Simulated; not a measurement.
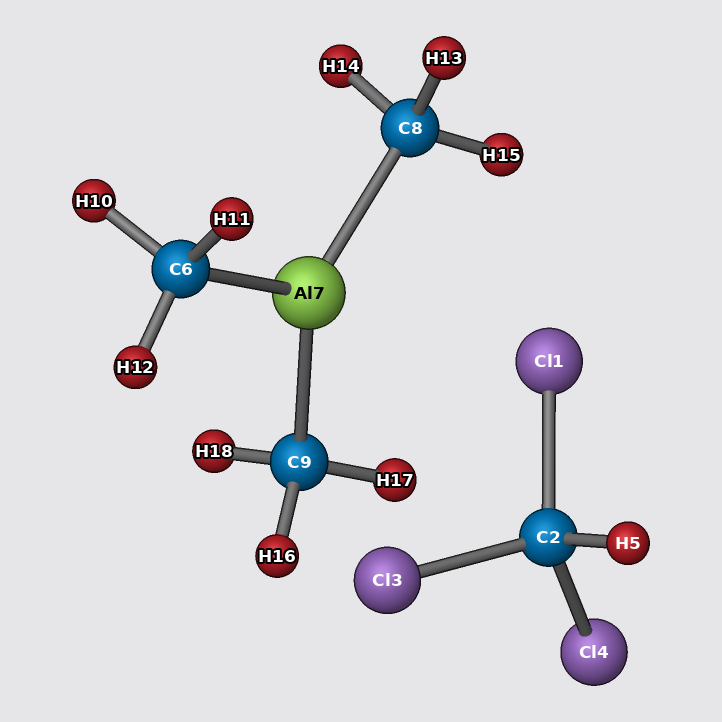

The questions are on Mulliken charges. Computed geometry: PBE0-D4/def2-TZVP optimisation. No frequency run is at hand to confirm it as a minimum. Method: RKS PBE0-D4/def2-TZVP.

Q: Which atom carries the highest charge (most positive or least negative)?

A: Al7 (0.57 e).

Q: And the lowest?

A: C8 (−0.64 e).

List the Mulliken charges.

```json
{"atom": "Cl1", "value (e)": "−0.01"}
{"atom": "C2", "value (e)": "0.01"}
{"atom": "Cl3", "value (e)": "−0.03"}
{"atom": "Cl4", "value (e)": "−0.03"}
{"atom": "H5", "value (e)": "0.19"}
{"atom": "C6", "value (e)": "−0.62"}
{"atom": "Al7", "value (e)": "0.57"}
{"atom": "C8", "value (e)": "−0.64"}
{"atom": "C9", "value (e)": "−0.63"}
{"atom": "H10", "value (e)": "0.13"}
{"atom": "H11", "value (e)": "0.13"}
{"atom": "H12", "value (e)": "0.13"}
{"atom": "H13", "value (e)": "0.13"}
{"atom": "H14", "value (e)": "0.13"}
{"atom": "H15", "value (e)": "0.14"}
{"atom": "H16", "value (e)": "0.13"}
{"atom": "H17", "value (e)": "0.13"}
{"atom": "H18", "value (e)": "0.13"}
```

Mulliken values depend strongly on the basis set and can even reverse the polarity of a bond.

Timing: the PBE0-D4/def2-TZVP relaxation behind this (18 atoms in its input) needed 15 s on one NVIDIA H100 GPU, with 4 threads (processor not recorded). The GPU was shared, and the program was a development build.
